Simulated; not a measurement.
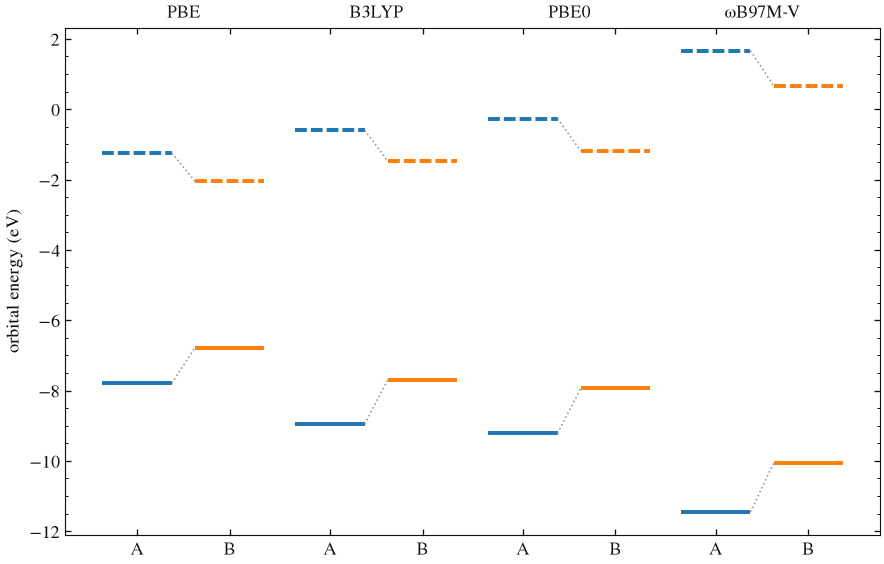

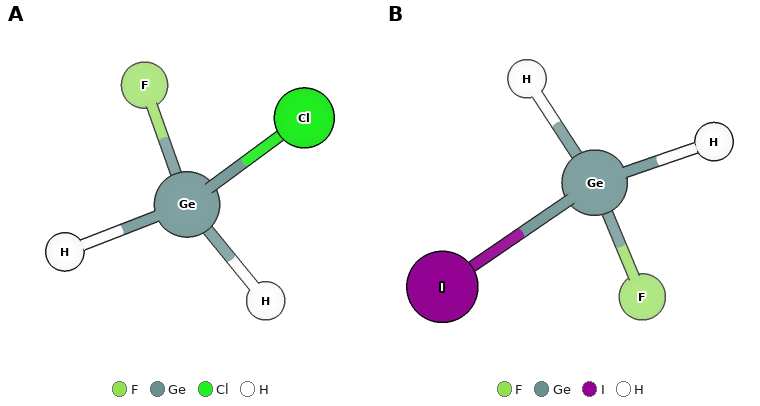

One change: A, GeH₂ClF (SMILES [F][GeH2][Cl]), becomes B, GeH₂IF (SMILES [F][GeH2][I]). Cl on Ge is replaced by I. HOMO (solid) and LUMO (dashed) computed in def2-TZVPP at PBE0-D4/def2-TZVP geometries, both minima by their frequencies, gas phase. Empty levels above zero depend strongly on the basis.

Question: What does the change do to HOMO and LUMO?

Answer: PBE: the HOMO rises by 1.02 eV, the LUMO falls by 0.81 eV, and the separation goes from 6.55 to 4.73 eV. B3LYP: the HOMO rises by 1.26 eV, the LUMO falls by 0.88 eV, and the separation goes from 8.36 to 6.21 eV. PBE0: the HOMO rises by 1.27 eV, the LUMO falls by 0.92 eV, and the separation goes from 8.95 to 6.75 eV. ωB97M-V: the HOMO rises by 1.39 eV, the LUMO falls by 0.99 eV, and the separation goes from 13.12 to 10.74 eV.

Question: Do the functionals agree on the effect?

Answer: They agree on the direction for both levels; the HOMO shift lies between 1.02 and 1.39 eV and the LUMO shift between −0.99 and −0.81 eV, while the separations themselves differ by up to 6.6 eV between functionals.

Note: core potentials past krypton; spin-orbit coupling is left out, and with I it can shift these values.
